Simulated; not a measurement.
**Simulated STM of Mo2CO2 MXene, 2 layers, AA**

Aim: Tersoff-Hamann images and vacuum spectra of Mo2CO2 MXene, 2 layers, AA.

Method: plane-wave DFT, LDA, built-in PAW, in the first sound run; inputs show where later runs differ.

## 1. The structure

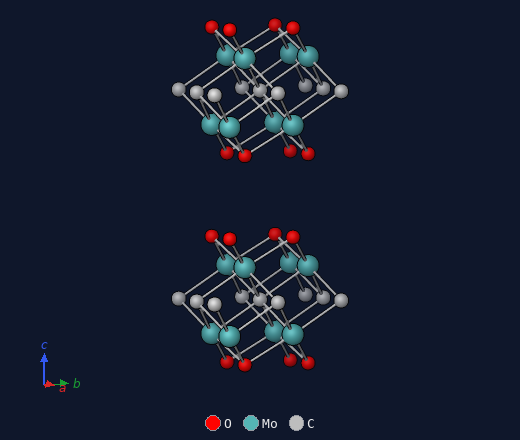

The starting structure, seen from the side, with the c axis up (oxygen red, molybdenum teal, carbon light grey). 2×2×1 cells are drawn. Some periodic images of atoms are drawn too.

The cell holds 10 atoms: 4 O, 4 Mo and 2 C. Cell: a = 3.025 Å, b = 3.025 Å, c = 54.838 Å, α = 90.0°, β = 90.0°, γ = 120.0°. Vacuum lies along c.

## 2. Relaxation

The starting cell is a guess, so the in-plane lattice and the atoms are relaxed first, with the slab cut off from its images along the normal.

Input file input.yaml:

```yaml
crystal:
  lattice:
    - [3.024736, 0.0, 0.0]
    - [-1.512368, 2.6194982157, 0.0]
    - [0.0, 0.0, 54.8380786347]
  atoms:
    - { symbol: O, position: [0.3333333333, 0.6666666667, 0.3911515599] }
    - { symbol: Mo, position: [0.6666666667, 0.3333333333, 0.4105913259] }
    - { symbol: C, position: [0.0, 0.0, 0.4323550395] }
    - { symbol: Mo, position: [0.3333333333, 0.6666666667, 0.4541187532] }
    - { symbol: O, position: [0.6666666667, 0.3333333333, 0.4735585192] }
    - { symbol: O, position: [0.3333333333, 0.6666666667, 0.5264414808] }
    - { symbol: Mo, position: [0.6666666667, 0.3333333333, 0.5458812468] }
    - { symbol: C, position: [0.0, 0.0, 0.5676449605] }
    - { symbol: Mo, position: [0.3333333333, 0.6666666667, 0.5894086741] }
    - { symbol: O, position: [0.6666666667, 0.3333333333, 0.6088484401] }
  periodic: [true, true, false]
kpoints:
  mp_grid: { grid: [10, 10, 1] }
hamiltonian:
  xc: lda
scf:
  occupations: { method: fermi_dirac, width: 0.05 }
  convergence: { dr2_threshold: 1.0e-09 }
relax:
  f_tol: 0.015
  max_steps: 90
  cell: {}
output:
  write_potential: true
  write_density: true
  volumetric_format: npy
```

Started as:

```bash
$ dft run input.yaml --threads 2 --pin off --max-ram 3072MiB --backend cpu --events-out ev --progress --plain --runs-dir out
```

Numbers of over 12 decimals in the logs are rounded to 6 here.

What it wrote:

```text
Warning: relax.cell: scf.convergence.dr2_threshold = 1e-9 eV is looser than the 2.07779560032e-10 eV advised for a relaxation that steers and ends on the stress (1e-10 eV for each atom of the cell: 10, times the square of relax.cell.stress_2d_tol = 0.05 N/m over 21.9 Å (the atoms' height at the walk's start and 5 Å past either face), 2.279e-2 GPa, over a crystal's default 0.05). What an SCF threshold leaves in a stress goes as its square root, and in the free energy as the threshold itself, and one threshold admits the most on a small cell: [figures from the program's tests cut] Set scf.convergence.dr2_threshold to 2.07779560032e-10 eV or tighter. [rest of the remark cut]
Engine: dft, aarch64-unknown-linux-gnu
Pseudopotentials: kind: paw
Pseudopotential: O, paw, valence charge 6, recommended cutoff 420 eV (normal), O.paw
Pseudopotential: Mo, paw, valence charge 14, recommended cutoff 420 eV (normal), Mo.paw
Pseudopotential: C, paw, valence charge 4, recommended cutoff 420 eV (normal), C.paw
Functional definition: SPW92
  exchange = slater_x
  correlation = pw_c
Crystal: 10 atoms, lattice volume = 434.498 Å³
Basis set: ecut = 420 eV, 8379 PW (Γ)
Bands: 54, of which v1, the nominal top of the filled ones, is band 44 counted from 1 (43 counted from 0)
Symmetry: 12 space group operations
Space group: P-3m1 (ITA 164), of the structure as read, at distance tolerance 7.6e-5 Å
k-points: 14 of 100
Non-local potential: O, projectors of the file, l = 0: 2, l = 1: 2, l = 2: 1
Non-local potential: Mo, projectors of the file, l = 0: 3, l = 1: 2, l = 2: 2, l = 3: 1
Non-local potential: C, projectors of the file, l = 0: 2, l = 1: 2, l = 2: 1
PAW form: soft (Blöchl's): semilocal exchange-correlation on the pseudo side does not see the compensation charge
PAW frozen core: O, regenerated for the run's functional, and the local potential with it (the file was generated under x = pbe(κ = 0.804, μ = 0.219515), c = pbe(β = 0.066725))
PAW frozen core: Mo, regenerated for the run's functional, and the local potential with it (the file was generated under x = pbe(κ = 0.804, μ = 0.219515), c = pbe(β = 0.066725))
PAW frozen core: C, regenerated for the run's functional, and the local potential with it (the file was generated under x = pbe(κ = 0.804, μ = 0.219515), c = pbe(β = 0.066725))
PAW one-centre angular grid: O, 110 points (default); XC on 64 Gauss nodes
PAW one-centre angular grid: Mo, 590 points (default); XC on 64 Gauss nodes
PAW one-centre angular grid: C, 110 points (default); XC on 64 Gauss nodes
Initial density: superposition of atomic densities (neutral atoms: chi_scale 0, normalization atom), corrected by the library's trained network
Initial wavefunctions: pseudopotential atomic-orbital guess
Functional: x = slater, c = lda
SCF iter   1: F=—  HF=-22077.653410 eV  |F-HF|=—  |Δ(HF+E_count)|=         —  Δρ=5.59e-3  dr2=1.97e-1  ethr=1.77e-3  ⟨swp⟩=12.5  Hψ=5234  notcnv=0
preconditioner: auto → LDOS  [metal: Δε(μ)=0.020 eV  Ē_g=8.738 eV  σ=0.050 eV  W_gap=0.10  n_scr=36 (ndim 8)  ℏωp=13.3 eV  f_vac=0.736  D(μ)=9.17/eV (n_scr^D=34)  β→1.0]
SCF iter   2: F=—  HF=-22077.632782 eV  |F-HF|=—  |Δ(HF+E_count)|=   2.06e-2  Δρ=2.62e-3  dr2=2.25e-2  ethr=2.23e-4  ⟨swp⟩=3.2  Hψ=2010  notcnv=0  defer=7
SCF iter   3: F=—  HF=-22077.630674 eV  |F-HF|=—  |Δ(HF+E_count)|=   2.11e-3  Δρ=1.02e-3  dr2=6.87e-3  ethr=2.56e-5  ⟨swp⟩=3.4  Hψ=1814  notcnv=0  defer=7
SCF iter   4: F=—  HF=-22077.630319 eV  |F-HF|=—  |Δ(HF+E_count)|=   3.54e-4  Δρ=3.68e-4  dr2=1.22e-3  ethr=7.81e-6  ⟨swp⟩=2.7  Hψ=1421  notcnv=0  defer=7
SCF iter   5: F=—  HF=-22077.630188 eV  |F-HF|=—  |Δ(HF+E_count)|=   1.31e-4  Δρ=1.47e-4  dr2=1.93e-4  ethr=1.39e-6  ⟨swp⟩=2.3  Hψ=1213  notcnv=0  defer=7
SCF iter   6: F=—  HF=-22077.630191 eV  |F-HF|=—  |Δ(HF+E_count)|=   2.36e-6  Δρ=4.09e-5  dr2=1.35e-5  ethr=2.20e-7  ⟨swp⟩=3.5  Hψ=1743  notcnv=0  defer=7
SCF iter   7: F=—  HF=-22077.630181 eV  |F-HF|=—  |Δ(HF+E_count)|=   9.71e-6  Δρ=1.46e-5  dr2=1.17e-6  ethr=1.53e-8  ⟨swp⟩=3.4  Hψ=1700  notcnv=0  defer=7
SCF iter   8: F=—  HF=-22077.630120 eV  |F-HF|=—  |Δ(HF+E_count)|=   6.10e-5  Δρ=6.95e-6  dr2=5.81e-7  ethr=1.34e-9  ⟨swp⟩=3.6  Hψ=1829  notcnv=0  defer=7
SCF iter   9: F=—  HF=-22077.630120 eV  |F-HF|=—  |Δ(HF+E_count)|=   9.50e-8  Δρ=1.54e-6  dr2=1.78e-8  ethr=6.60e-10  ⟨swp⟩=2.0  Hψ=1055  notcnv=0  defer=7
SCF iter  10: F=—  HF=-22077.630120 eV  |F-HF|=—  |Δ(HF+E_count)|=   1.76e-8  Δρ=1.27e-6  dr2=5.47e-9  ethr=2.03e-11  ⟨swp⟩=4.4  Hψ=2236  notcnv=0  defer=7
SCF iter  11: F=-22077.630120 eV  HF=-22077.630120 eV  |F-HF|=8.62e-10  |Δ(HF+E_count)|=   1.29e-9  Δρ=2.46e-7  dr2=4.64e-10  ethr=1.14e-12  ⟨swp⟩=11.5  Hψ=7781  notcnv=0
SCF 1 converged in 11 iterations: F = -22077.630120 eV  dr2 = 4.64e-10
  greatest PAW one-centre occupation: 0.999 electrons in one spin orbital (limit 2), on the Mo atom at site 8 (counted from 0), in its partial waves of l = 0
relax step   1: F+E_penalty+E_count = -22077.63012002 eV  Δ(F+E_penalty+E_count) = +0.000e0 eV  max|allowed force component| = 1.352e0 eV/Å  Δτ_max = 0.0000 Å  P = -1.226 N/m  Ω = 434.498 Å³  fix = [c, alpha, beta]  reactions: c +0.000 N/m  (11 SCF iters, accepted)
Crystal: 10 atoms, lattice volume = 440.458 Å³
Basis set: ecut = 420 eV, 8547 PW (Γ)
Initial density: handed on by an earlier stage of this run
Initial wavefunctions: those handed on with the density
iter 1 solved again at ethr=2.36e-3 eV; its pass at ethr=3.10e-3 eV (dr2=2.08e0 eV) is discarded
SCF iter   1: F=—  HF=-22078.149271 eV  |F-HF|=—  |Δ(HF+E_count)|=         —  Δρ=1.61e-2  dr2=2.05e0  ethr=2.36e-3  ⟨swp⟩=1.7  Hψ=5630  notcnv=0
preconditioner: auto → LDOS  [metal: Δε(μ)=0.010 eV  Ē_g=8.818 eV  σ=0.050 eV  W_gap=0.05  n_scr=36 (ndim 8)  ℏωp=13.2 eV  f_vac=0.742  D(μ)=5.50/eV (n_scr^D=26)  β→1.0]
SCF iter   2: F=—  HF=-22077.916523 eV  |F-HF|=—  |Δ(HF+E_count)|=   2.33e-1  Δρ=5.38e-3  dr2=1.37e-1  ethr=2.33e-3  ⟨swp⟩=2.9  Hψ=1515  notcnv=0
SCF iter   3: F=—  HF=-22077.880449 eV  |F-HF|=—  |Δ(HF+E_count)|=   3.61e-2  Δρ=1.88e-3  dr2=1.40e-2  ethr=1.55e-4  ⟨swp⟩=3.9  Hψ=2012  notcnv=0
SCF iter   4: F=—  HF=-22077.876076 eV  |F-HF|=—  |Δ(HF+E_count)|=   4.37e-3  Δρ=3.84e-4  dr2=7.24e-4  ethr=1.60e-5  ⟨swp⟩=3.1  Hψ=1780  notcnv=0
SCF iter   5: F=—  HF=-22077.875995 eV  |F-HF|=—  |Δ(HF+E_count)|=   8.10e-5  Δρ=8.96e-5  dr2=3.29e-5  ethr=8.23e-7  ⟨swp⟩=3.6  Hψ=1827  notcnv=0
SCF iter   6: F=—  HF=-22077.876000 eV  |F-HF|=—  |Δ(HF+E_count)|=   4.94e-6  Δρ=1.51e-5  dr2=8.50e-7  ethr=3.73e-8  ⟨swp⟩=3.3  Hψ=1732  notcnv=0
[...]
relax step   7: F+E_penalty+E_count = -22077.92533375 eV  Δ(F+E_penalty+E_count) = +1.680e-4 eV  max|allowed force component| = 3.716e-3 eV/Å  Δτ_max = 0.0099 Å  P = +0.012 N/m  Ω = 442.276 Å³  energy of the carried Pulay correction = -8.404e-3 eV  fix = [c, alpha, beta]  reactions: c +0.000 N/m  (7 SCF iters, accepted)
relax step   8: F+E_penalty+E_count = -22077.93428207 eV  Δ(F+E_penalty+E_count) = -8.948e-3 eV  max|allowed force component| = 4.031e-3 eV/Å  Δτ_max = 0.0000 Å  P = +0.225 N/m  Ω = 442.276 Å³  fix = [c, alpha, beta]  reactions: c +0.000 N/m  stress off target by 2.25e-1 N/m on what of the cell is left free  SCF on the basis re-selected at this cell (its energy is not comparable with the rows above)  (5 SCF iters)
relax step   9: F+E_penalty+E_count = -22077.93414021 eV  Δ(F+E_penalty+E_count) = +1.419e-4 eV  max|allowed force component| = 2.000e-3 eV/Å  Δτ_max = 0.0020 Å  P = +0.049 N/m  Ω = 442.436 Å³  energy of the carried Pulay correction = -1.724e-4 eV  fix = [c, alpha, beta]  reactions: c +0.000 N/m  (7 SCF iters, accepted)
relax step  10: F+E_penalty+E_count = -22077.93435836 eV  Δ(F+E_penalty+E_count) = -2.181e-4 eV  max|allowed force component| = 1.999e-3 eV/Å  Δτ_max = 0.0000 Å  P = +0.051 N/m  Ω = 442.436 Å³  fix = [c, alpha, beta]  reactions: c +0.000 N/m  stress off target by 5.14e-2 N/m on what of the cell is left free  SCF on the basis re-selected at this cell (its energy is not comparable with the rows above)  (4 SCF iters)
relax step  11: F+E_penalty+E_count = -22077.93431793 eV  Δ(F+E_penalty+E_count) = +4.043e-5 eV  max|allowed force component| = 1.187e-4 eV/Å  Δτ_max = 0.0004 Å  P = +0.001 N/m  Ω = 442.475 Å³  energy of the carried Pulay correction = -4.215e-5 eV  fix = [c, alpha, beta]  reactions: c +0.000 N/m  (6 SCF iters, accepted)
iter 1 solved again at ethr=4.47e-7 eV; its pass at ethr=3.10e-3 eV (dr2=3.93e-4 eV) is discarded
SCF iter   1: F=—  HF=-22077.934426 eV  |F-HF|=—  |Δ(HF+E_count)|=         —  Δρ=1.99e-6  dr2=1.95e-8  ethr=4.47e-7  ⟨swp⟩=6.6  Hψ=9259  notcnv=0
eigensolver tolerance schedule: the retry pair's looser diagonalisation over-reported the residual by 20113.20 of it (diagonalisation noise at an unbounded share of the residual, at the tolerance the schedule requests for it); recorded, not acted on — ethr = c·dr2/N_el stays at c = 1.0e-1
preconditioner: auto → LDOS  [metal: Δε(μ)=0.068 eV  Ē_g=8.715 eV  σ=0.050 eV  W_gap=0.30  n_scr=36 (ndim 8)  ℏωp=13.2 eV  f_vac=0.749  D(μ)=5.81/eV (n_scr^D=26)  β→1.0]
SCF iter   2: F=—  HF=-22077.934346 eV  |F-HF|=—  |Δ(HF+E_count)|=   7.98e-5  Δρ=2.48e-6  dr2=4.54e-8  ethr=2.22e-11  ⟨swp⟩=7.6  Hψ=4024  notcnv=0
SCF iter   3: F=—  HF=-22077.934346 eV  |F-HF|=—  |Δ(HF+E_count)|=   8.51e-9  Δρ=1.17e-6  dr2=5.52e-9  ethr=2.22e-11  ⟨swp⟩=3.6  Hψ=1595  notcnv=0
SCF iter   4: F=—  HF=-22077.934346 eV  |F-HF|=—  |Δ(HF+E_count)|=  6.91e-10  Δρ=7.93e-7  dr2=3.31e-9  ethr=6.27e-12  ⟨swp⟩=1.6  Hψ=920  notcnv=0
SCF iter   5: F=-22077.934346 eV  HF=-22077.934346 eV  |F-HF|=5.31e-10  |Δ(HF+E_count)|=  5.97e-10  Δρ=2.98e-7  dr2=4.09e-10  ethr=1.14e-12  ⟨swp⟩=15.6  Hψ=7820  notcnv=0
SCF 12 converged in 5 iterations: F = -22077.934346 eV  dr2 = 4.09e-10
relax step  12: F+E_penalty+E_count = -22077.93434609 eV  Δ(F+E_penalty+E_count) = -2.816e-5 eV  max|allowed force component| = 1.184e-4 eV/Å  Δτ_max = 0.0000 Å  P = +0.001 N/m  Ω = 442.475 Å³  fix = [c, alpha, beta]  reactions: c +0.000 N/m  stress off target by 1.40e-3 N/m on what of the cell is left free  SCF on the basis re-selected at this cell (its energy is not comparable with the rows above)  (5 SCF iters)
basis re-selected at this cell: Δ(F+E_penalty+E_count) = -2.816e-5 eV, ΔP = +0.000 N/m vs the last step (what re-selecting the basis moved, of the pressure what is left beyond the Pulay correction that the steps carried, after the strain that the cell walked since its last selection, with what the two solves' SCF thresholds leave and, on support functions, any second-order correction that the steps lacked; it is no m [...]
WARN: The output density's exchange-correlation potential varies sharply where the density is thin. Do not read a vacuum level from v_tot or v_xc, or from such a field of the output density. On a cell that repeats whose density bears no net charge and no dipole along the vacuum's axis use v_es (v_loc + v_h of the components); under efield.dipole_correction with no amplitude use v_es + v_field, which holds any externa [...]
SCF converged after 5 iterations
Free energy (F): -22077.934346 eV
Harris-Foulkes:  -22077.934346 eV  (|F-HF|=5.31e-10)
Internal energy: -22077.888749 eV  (E = F + TS)
E sigma→0 (E₀):  -22077.911547 eV
Entropy (-TS):   -0.045597 eV (-4.560 meV/atom)
Fermi energy:    -6.462011 eV
--- Per-component energies (eV) ---
  E_band       = -2346.090507
  E_kinetic    = 2649.109721
  E_local      = -828622.162043  (includes V_loc(G=0)·N_el)
  E_nonlocal   = 841.215157
  E_hartree    = 412471.133579
  E_xc         = -1118.275587
  E_vxc        = -1410.344151  (∫ρ·V_xc dr)
  E_paw        = -13125.493822  (= ΣΔE_a)
  E_vpaw       = -746.182508  (= ΣTr[D̂ρ^β])
  E_aug_tail   = 0.010071  (compensation charges beyond the density's cutoff)
  E_ewald      = 404824.169560
  E_core_change = 2.404616  (= ΣΔE_core)
  E_smearing   = -0.045597  (= −TS)
  E_closure    = -0.000000  (closes the sum)
  Σ components = -22077.934346   (vs F -22077.934346, Δ=0.00e0)
--- Forces (eV/Å), atoms counted from 1 ---
  atom   1  O     -0.00000000     0.00000000    -0.00003984
  atom   2  Mo    -0.00000000     0.00000000    -0.00011844
  atom   3  C      0.00000000    -0.00000000    -0.00002039
  atom   4  Mo     0.00000000    -0.00000000     0.00003306
  atom   5  O      0.00000000    -0.00000000    -0.00003399
  atom   6  O     -0.00000000     0.00000000     0.00003399
  atom   7  Mo    -0.00000000     0.00000000    -0.00003306
  atom   8  C      0.00000000     0.00000000     0.00002039
  atom   9  Mo     0.00000000    -0.00000000     0.00011844
  atom  10  O      0.00000000    -0.00000000     0.00003984
  max |Σ_I F_I| component: 4.16e-17 eV/Å
--- 2D stress c σ (N/m, compression-positive) ---
        0.001402       0.000000       0.000000
        0.000000       0.001402       0.000000
        0.000000       0.000000       0.000000
  P = ½ c Tr σ = 0.0014 N/m
--- Band table (eV; the first three rows and the last of 14) ---
  k-point 0: bands = [... 40 lower, -8.8561, -8.8077, -8.8077, -8.6339, -7.0586, -6.9808, -6.1779, -6.1779, ... 6 higher]
  k-point 1: bands = [... 40 lower, -8.3719, -8.2191, -7.9749, -7.9265, -7.0103, -6.9064, -6.0328, -6.0280, ... 6 higher]
  k-point 2: bands = [... 40 lower, -8.4683, -8.2620, -7.3846, -7.3372, -6.4217, -6.2831, -5.7233, -5.6659, ... 6 higher]
  k-point 13: bands = [... 40 lower, -7.3825, -7.3143, -7.0788, -6.9166, -6.5898, -6.5437, -5.0563, -4.9511, ... 6 higher]
  the weakly bound empty levels are not read free of the cell's end (no_gap_told)
--- Relaxed structure (9 steps of the walk, 9 accepted, 3 SCFs on fresh bases) ---
  F+E_penalty+E_count = -22077.93434609 eV   max|allowed force component| = 1.184e-4 eV/Å   (the final SCF, on the basis selected at the relaxed cell)
  cell:  # Å, volume = 442.4746 Å³
    - [3.052374, 0.0, 0]
    - [-1.526187, 2.643433, 0]
    - [0, 0, 54.8380786347]
  atoms:
    - { symbol: O, position: [0.333333, 0.666667, 0.398935] }
    - { symbol: Mo, position: [0.666667, 0.333333, 0.418743] }
    - { symbol: C, position: [0, 0, 0.438958] }
    - { symbol: Mo, position: [0.333333, 0.666667, 0.459161] }
    - { symbol: O, position: [0.666667, 0.333333, 0.478926] }
    - { symbol: O, position: [0.333333, 0.666667, 0.521074] }
    - { symbol: Mo, position: [0.666667, 0.333333, 0.540839] }
    - { symbol: C, position: [0, 0, 0.561042] }
    - { symbol: Mo, position: [0.333333, 0.666667, 0.581257] }
    - { symbol: O, position: [0.666667, 0.333333, 0.601065] }
```

Wall time 3.4 min (2 threads of Arm Neoverse V1, shared host); peak memory 0.83 GiB.

This run has no spin polarisation, although Mo can carry a moment.

Step by step:

```
step  energy less that of the first step (eV)  largest force component (eV/Å)  volume (Å³)
   1                                   0.0000                          1.3522       434.50
   2                                  -0.2458                          0.5373       440.46
   3                                  -0.2590                          0.6499       444.99
   4                                  -0.2923                          0.1919       440.93
   5                                  -0.2911                          0.1749       442.62
   6                                  -0.2954                          0.0038       442.09
   7                                  -0.2952                          0.0037       442.28
  8*                                  -0.3042                          0.0040       442.28
   9                                  -0.3040                          0.0020       442.44
 10*                                  -0.3042                          0.0020       442.44
  11                                  -0.3042                          0.0001       442.47
 12*                                  -0.3042                          0.0001       442.47
```

Relaxation steps marked * repeat the geometry before them on a plane-wave basis chosen anew for their cell, so energy and pressure can jump there.

Forces are held to the 12 operations that the run works with; a distortion that breaks them can't arise in this run.

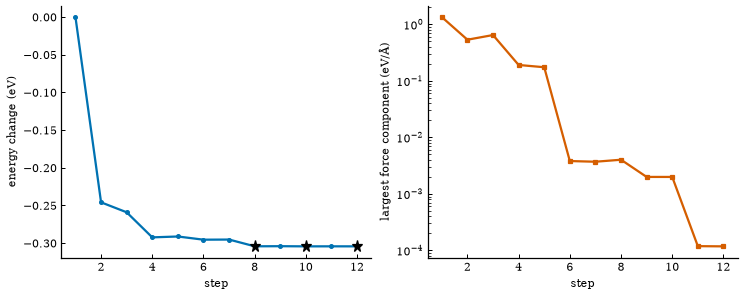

Energy and largest force along the relaxation. Stars mark steps on a basis chosen anew.

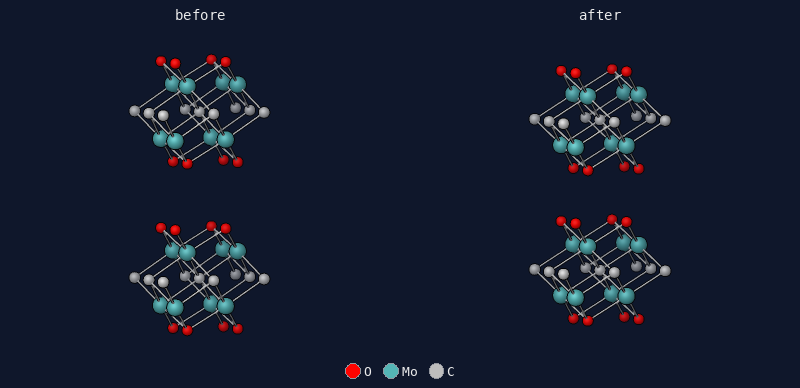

The structure before and after the relaxation, drawn at the same scale.

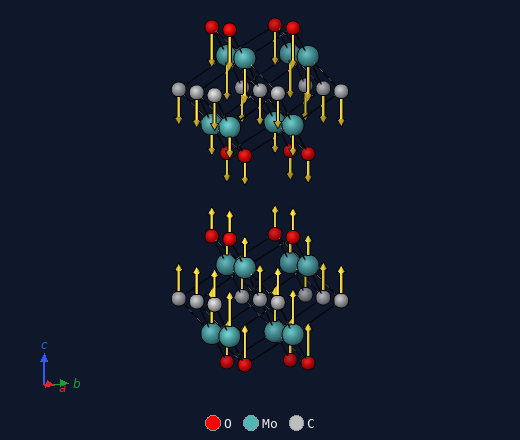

Displacements in the relaxation, exaggerated, measured against the changing cell; the longest in the cell stands for 0.45 Å. 2×2×1 cells are drawn. Some periodic images of atoms are drawn too.

```
cell as run  before  after  change
      a (Å)   3.025  3.052  +0.9 %
      b (Å)   3.025  3.052  +0.9 %
```

The atoms that moved most (Å, along periodic axes as changes of fractional coordinates times the final cell, across vacuum about the mean position):

```
atom     dx     dy      dz  length
 Mo2  0.000  0.000   0.447   0.447
 Mo9  0.000  0.000  -0.447   0.447
 O10  0.000  0.000  -0.427   0.427
  O1  0.000  0.000   0.427   0.427
  C8  0.000  0.000  -0.362   0.362
  C3  0.000  0.000   0.362   0.362
  O6  0.000  0.000  -0.294   0.294
  O5  0.000  0.000   0.294   0.294
```

Final coordinates:

```cif
data_structure
_symmetry_space_group_name_H-M 'P 1'
_symmetry_Int_Tables_number 1
_cell_length_a 3.0524
_cell_length_b 3.0524
_cell_length_c 54.8381
_cell_angle_alpha 90.000
_cell_angle_beta 90.000
_cell_angle_gamma 120.000
_cell_volume 442.47
loop_
_atom_site_label
_atom_site_type_symbol
_atom_site_fract_x
_atom_site_fract_y
_atom_site_fract_z
_atom_site_occupancy
O1 O 0.33333 0.66667 0.39893 1
Mo2 Mo 0.66667 0.33333 0.41874 1
C3 C 0.00000 0.00000 0.43896 1
Mo4 Mo 0.33333 0.66667 0.45916 1
O5 O 0.66667 0.33333 0.47893 1
O6 O 0.33333 0.66667 0.52107 1
Mo7 Mo 0.66667 0.33333 0.54084 1
C8 C 0.00000 0.00000 0.56104 1
Mo9 Mo 0.33333 0.66667 0.58126 1
O10 O 0.66667 0.33333 0.60107 1
```

Numbers from this step:

- energy at zero smearing: -22077.9115 eV

The lattice constant a goes from 3.025 to 3.052 Å.

(Continued in part 2 of 3.)

[Logs are printed without paths, hosts, clocks, repeated set-up lines and the standing remarks that a program may print on its own settings, such as how far it seeks lower states.]

[Hosts, paths, dates, database ids (printed as entryN), source tags and the programs' standing remarks are cut or masked in the printed files.]
